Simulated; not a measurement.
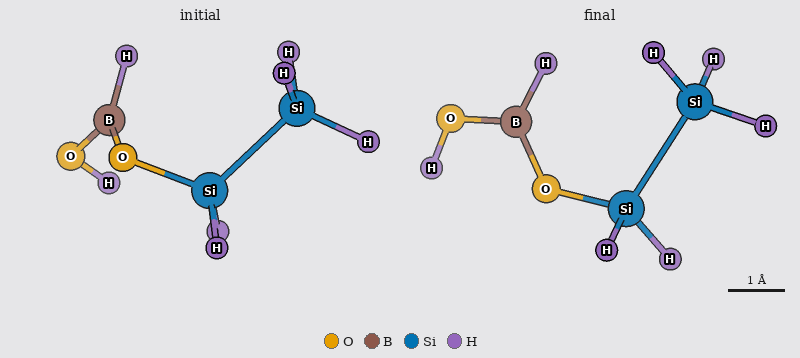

The structure of BSi₂H₇O₂ (coarse preliminary run) before (left) and after (right) a relaxation, at one scale.

Style: ball-and-stick. Shown at a tilt.

The start comes from a force field.

The calculation used RKS PBE-D4/def2-SVP. Set-up: force threshold 0.03 eV/Å; at most 200 steps.

Summarise the run.

Answer. Over 14 accepted moves (16 points after the start) the energy falls by 35.1 kcal/mol. Largest force component: 2.5 eV/Å at the start, 0.016 eV/Å at the end. The line search rejected the trial steps at points 11, 14 of the run, counted from 0. The forces were under the threshold at step 12 (counted from 0), but the run went on from there. The largest move after the best rigid fit is that of an H atom, 1.55 Å. Largest moves by element: H 1.55 Å, O 1.32 Å, Si 0.48 Å, B 0.21 Å. Among the contacts that change: Si–Si 2.196 → 2.359 Å, B–O 1.474 → 1.373 Å, H–Si 1.429 → 1.507 Å, H–O 1.029 → 0.977 Å. Among the angles between lasting bonds that change: B–O–Si 104.9° → 130.1°, Si–Si–H 106.9° → 111.0°, H–Si–H 104.9° → 108.3°. Among other motions, groups turn about B–O by about 90°, B–O by about 85°, O–Si by about 80°. The run took 17 s on 4 threads of Intel Xeon Platinum 8559C, with other jobs on the host.
